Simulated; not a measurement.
# Ti/MgO/Ti, plane by plane

A film of MgO between Ti on both sides, with empty space beyond the electrodes. The atoms were relaxed with PBE.

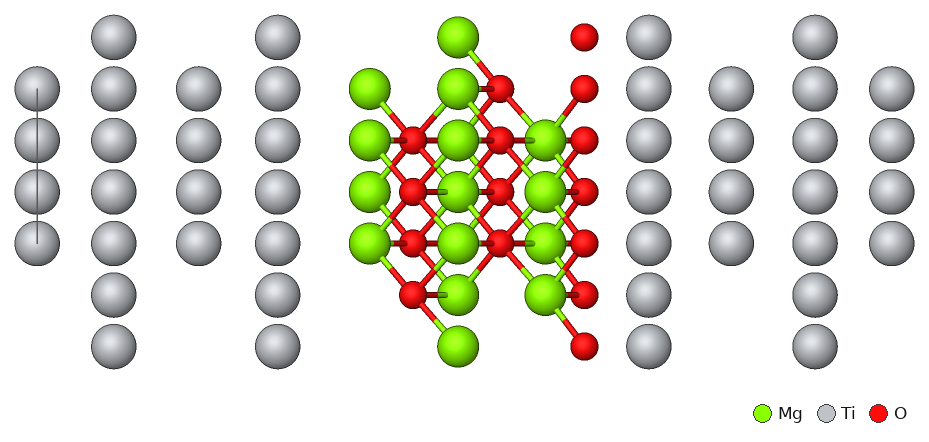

MgO has the rock-salt structure here. Left to right the picture shows four planes of Ti, six planes that each hold Mg or O, and four planes of Ti. From its first to its last plane the MgO film measures 6.10 Å. Next to it the electrodes' nearest planes stand 2.62 Å away on the left and 1.83 Å on the right. To share one net in the plane, the materials are stretched (+) or compressed (−) along the interface: MgO by −2.5 %.

| plane | atoms | distance to the next (Å) |
| --- | --- | --- |
| 1 | 1 Ti | 2.18 |
| 2 | 1 Ti | 2.41 |
| 3 | 1 Ti | 2.25 |
| 4 | 1 Ti | 2.62 |
| 5 | 1 Mg | 1.23 |
| 6 | 1 O | 1.28 |
| 7 | 1 Mg | 1.19 |
| 8 | 1 O | 1.29 |
| 9 | 1 Mg | 1.11 |
| 10 | 1 O | 1.83 |
| 11 | 1 Ti | 2.35 |
| 12 | 1 Ti | 2.38 |
| 13 | 1 Ti | 2.18 |
| 14 | 1 Ti |  |

The run (relaxation of atoms, PBE, Mg3Ti8O3, 14 atoms, k-mesh 12×12×1, cutoff 420 eV) took 84 s on 4 threads of Arm Neoverse V2, shared host.
